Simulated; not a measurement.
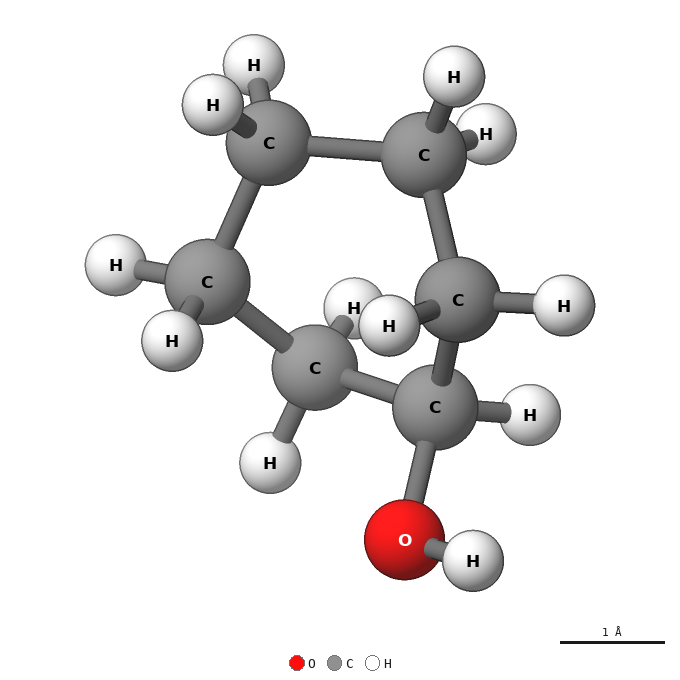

The structure as it stands in the input.

Input file:

```yaml
crystal:
  periodic: [false, false, false]
  atoms:
    - {symbol: O, position_ang: [0.162593, -1.864599, -1.581562]}
    - {symbol: C, position_ang: [0.278878, -1.295636, -0.285369]}
    - {symbol: C, position_ang: [1.329121, -0.189717, -0.367949]}
    - {symbol: C, position_ang: [0.690880, 1.161732, -0.640798]}
    - {symbol: C, position_ang: [-0.208026, 1.582073, 0.528421]}
    - {symbol: C, position_ang: [-0.859236, 0.370850, 1.209091]}
    - {symbol: C, position_ang: [-1.064657, -0.756425, 0.208758]}
    - {symbol: H, position_ang: [-0.577562, -2.477345, -1.576150]}
    - {symbol: H, position_ang: [0.634362, -2.065228, 0.415732]}
    - {symbol: H, position_ang: [2.043794, -0.463249, -1.147444]}
    - {symbol: H, position_ang: [1.886881, -0.148357, 0.573432]}
    - {symbol: H, position_ang: [1.454482, 1.921669, -0.824189]}
    - {symbol: H, position_ang: [0.104105, 1.090702, -1.561809]}
    - {symbol: H, position_ang: [0.374435, 2.144295, 1.264423]}
    - {symbol: H, position_ang: [-0.982967, 2.263776, 0.165236]}
    - {symbol: H, position_ang: [-1.806774, 0.656895, 1.671995]}
    - {symbol: H, position_ang: [-0.222341, 0.008599, 2.023877]}
    - {symbol: H, position_ang: [-1.661809, -1.566462, 0.639489]}
    - {symbol: H, position_ang: [-1.617761, -0.378071, -0.658584]}
basis:
  gaussian: {orbitals: "6-31G*"}
hamiltonian: {xc: {name: revPBE}, dispersion: d4}
md: {timestep: 0.5 fs, n_steps: 50, ensemble: nve, temperature: 500, initial_velocities: maxwell_boltzmann, seed: 573}
```

It was started with:

```sh
dft run in.yaml --threads 2 --pin off --events-out ev --progress --plain --max-ram 32768MiB --backend cpu
```

What the program printed (its end):

```
mean field -8461.35160054 eV, -310.9489360096 hartree, gradient 1.7e-5 eV, S^2 0.000000; 1 other end points of the search recorded, 0 dependent functions left out
the calculation of the forces begins
reference -8461.35163258 eV, -310.9489371873 hartree; 28, 28 occupied and 101, 101 virtual orbitals, 1665 factors
md step    50: t =    25.00 fs  T =   209.8 K  F+E_penalty+E_count = -8462.80579489 eV  E_kin = 0.461119 eV  conserved = -8462.34467616 eV  (50 SCF iters, 3 dispersion substeps)
Total energy: -8462.80582693 eV, -311.0023778440 hartree
Atom 0 at     0.264851    -1.885349    -1.638153 Å, force     0.436061     1.016235     0.600964 eV/Å
Atom 1 at     0.230686    -1.342512    -0.267264 Å, force     1.024002     0.271215    -1.086670 eV/Å
Atom 2 at     1.359669    -0.237482    -0.404728 Å, force    -0.998865     0.880803     0.794337 eV/Å
Atom 3 at     0.652687     1.183309    -0.669715 Å, force     2.173389    -0.400828     1.074105 eV/Å
Atom 4 at    -0.166860     1.643855     0.545887 Å, force     0.468083    -1.631034     0.986344 eV/Å
Atom 5 at    -0.898270     0.414473     1.235743 Å, force     0.209900     0.426897    -0.023161 eV/Å
Atom 6 at    -1.126858    -0.769503     0.267882 Å, force    -0.864072    -1.538109     0.100198 eV/Å
Atom 7 at    -0.538011    -2.357715    -1.838088 Å, force    -1.253387    -0.695875     0.033129 eV/Å
Atom 8 at     0.492528    -2.186279     0.394171 Å, force     0.470163     0.167389     0.284825 eV/Å
Atom 9 at     2.150293    -0.559087    -1.152024 Å, force    -0.913337     0.395617     0.582518 eV/Å
Atom 10 at     1.840626    -0.059625     0.584317 Å, force     0.170264    -0.426605    -0.221796 eV/Å
Atom 11 at     1.440662     1.937667    -0.938654 Å, force    -0.422718    -0.335787     0.168804 eV/Å
Atom 12 at    -0.036941     1.163422    -1.455484 Å, force    -1.053441    -0.467493    -2.004888 eV/Å
Atom 13 at     0.459641     2.133914     1.296018 Å, force     0.354548     0.042761     0.312157 eV/Å
Atom 14 at    -0.882139     2.387477     0.268499 Å, force    -0.920517     0.730342    -0.548395 eV/Å
Atom 15 at    -1.772738     0.772124     1.808014 Å, force    -0.541805    -0.087449    -0.647952 eV/Å
Atom 16 at    -0.318356     0.036892     2.080074 Å, force     0.820643    -0.223356     0.103933 eV/Å
Atom 17 at    -1.688021    -1.674443     0.777851 Å, force     0.770250     1.602543    -0.602960 eV/Å
Atom 18 at    -1.760640    -0.507300    -0.603591 Å, force     0.070839     0.272734     0.094510 eV/Å
Dipole moment:    -0.260706     0.012812     0.190384 e Å
```

Self-consistency was reached.

The run behind this (19 atoms in its input) took 2.3 min of wall time on 2 threads of AMD EPYC 7R13. The host was shared, so the time is rough. The program was a development build.
